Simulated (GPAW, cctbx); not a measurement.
# Spherical atoms fitted to a bonded crystal: ZnCo₃C

ZnCo₃C in the cubic space group Pm3̄m; a = 3.743 Å. X-ray intensities were simulated from a density by PBE in GPAW (a 550 eV cutoff and 6 × 6 × 6 k-points), with known thermal motion and noise (60,000 counts for the strongest reflection, and 0.5 % on top), and then refined in cctbx with spherical atoms, as is usual. The goodness of fit tells how far the misfit exceeds the noise, for three ranges of the data; d is the spacing of the reflecting planes.

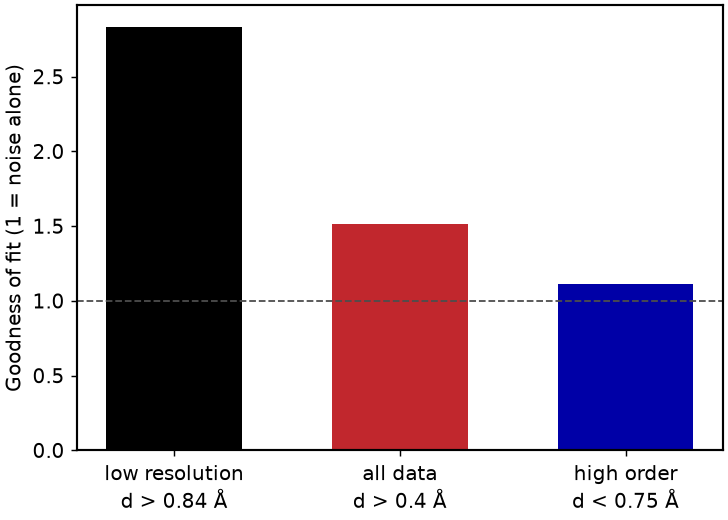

With the low-resolution data alone the goodness of fit is 2.8, with the high-order data 1.1. The shared and shifted outer electrons show at low angles; at high angles the cores do nearly all of the scattering, and they stay spherical. In all three fits the displacement parameters stay within 5 % or three standard uncertainties of the true ones.

| data | unique reflections | goodness of fit | R1 (%) |
| --- | --- | --- | --- |
| low resolution | 20 | 2.83 | 0.49 |
| all data | 119 | 1.52 | 0.46 |
| high order | 95 | 1.11 | 0.46 |

Whether ZnCo₃C takes this structure at room conditions isn't tested here.

Wall times of the underlying runs (ZnCo3C), on shared hosts:

| program | run | level | atoms | k-mesh | cutoff | hardware | runs | wall time |
| --- | --- | --- | --- | --- | --- | --- | --- | --- |
| GPAW | SCF and density | PBE, spin-polarised | 5 | 6×6×6 | 550 eV | 4 MPI ranks of Arm Neoverse V2 | 1 | 22 s |
| cctbx | simulated reflections | – | – | – | – | 1 thread of Arm Neoverse V2 | 1 | 0.23 s |
| cctbx | refinement | – | – | – | – | 1 thread of Arm Neoverse V2 | 3 | 0.34 s each |

Each time is that of one step. Some steps read the files of earlier runs, which need not all be listed here.
